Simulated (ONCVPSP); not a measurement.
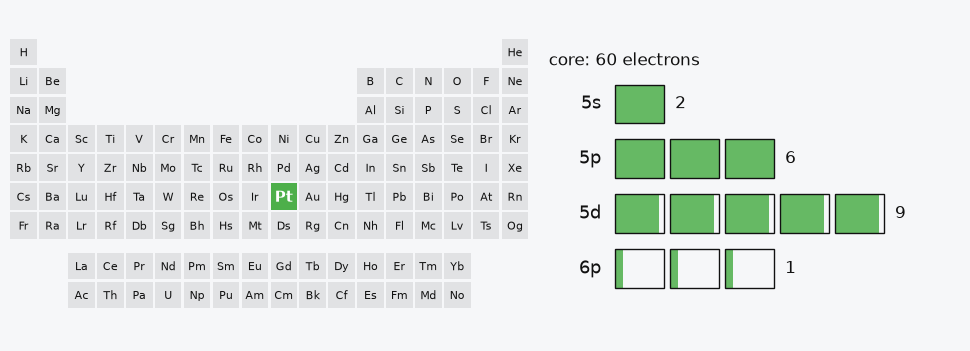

Figure 1. Left, the place of platinum in the periodic table; right, the valence shells of the reference configuration: a box for each of the 2l + 1 orbitals, shaded by the share of the shell that is filled, with the electron count at the right. The shells are those of the unaltered input.

## Run report: Pt, pseudopotential generation

Platinum (Pt, Z = 78), core [Kr] 4d10 4f14, reference valence 5s2 5p6 5d9 6p1, valence charge 18. (This line and the method describe the unaltered input from which the odd one was made.) Level asked for: ONCV potential, PBE, scalar-relativistic, made with ONCVPSP 4.0.1.

### The input
```
# ATOM AND REFERENCE CONFIGURATION
# atsym  z   nc   nv     iexc    psfile
  Pt 78.00   10    4        4      upf
#
#   n    l    f
    1    0    2.00
    2    0    2.00
    2    1    6.00
    3    0    2.00
    3    1    6.00
    3    2   10.00
    4    0    2.00
    4    1    6.00
    4    2   10.00
    4    3   14.00
    5    0    2.00
    5    1    6.00
    5    2    9.00
    6    1    1.00
#
# PSEUDOPOTENTIAL AND OPTIMIZATION
# lmax
    1
#
#   l,   rc,      ep,       ncon, nbas, qcut
    0    1.05    0.00    3    8    5.10
    1    1.55    0.00    4    7    8.20
    2    2.05    0.00    4    9    7.50
#
# LOCAL POTENTIAL
# lloc, lpopt,  rc(5),   dvloc0
    4    5    0.70    1.00
#
# VANDERBILT-KLEINMAN-BYLANDER PROJECTORs
# l, nproj, debl
    0    2    3.40
    1    2    3.30
    2    3    3.40
#
# MODEL CORE CHARGE
# icmod, fcfact, rcfact
    3    5.75    1.40
#
# LOG DERIVATIVE ANALYSIS
# epsh1, epsh2, depsh
   -5.00    5.00    0.04
#
# OUTPUT GRID
# rlmax, drl
    6.00    0.01
#
# TEST CONFIGURATIONS
# ncnf
    4
# nvcnf
#   n    l    f
    5
    5    0    2.00
    5    1    6.00
    5    2    9.00
    6    1    0.00
    6    0    1.00
#
    4
    5    0    2.00
    5    1    6.00
    5    2    9.00
    6    1    0.00
#
    4
    5    0    2.00
    5    1    6.00
    5    2    8.00
    6    1    0.00
#
    4
    5    0    2.00
    5    1    6.00
    5    2    6.00
    6    1    0.00
#
```

Launched with:
```bash
oncvpsp.x < Pt.dat > Pt.out
```

### The program's output (extracts)
```
ONCVPSP  (Optimized Norm-Conservinng Vanderbilt PSeudopotential)
scalar-relativistic version 4.0.1

ONCVPSP  (Optimized Norm-Conservinng Vanderbilt PSeudopotential)
scalar-relativistic version 4.0.1 03/01/2019

While it is not required under the terms of the GNU GPL, it is
suggested that you cite D. R. Hamann, Phys. Rev. B 88, 085117 (2013)
in any publication utilizing these pseudopotentials.

Read ERROR, input data file line  28
Program will stop
```

### Outcome

| quantity | value |
| --- | --- |
| outcome | refused by the program |
| hardware | 1 CPU thread, shared host |

### Diagnosis

The input is odd on purpose: lmax lowered by one with the lists unchanged. The generator stopped with the message “Read ERROR, input data file line 28”.

Cost: the ONCVPSP run behind this lasted 0.01 s of wall time on one thread (processor not recorded).
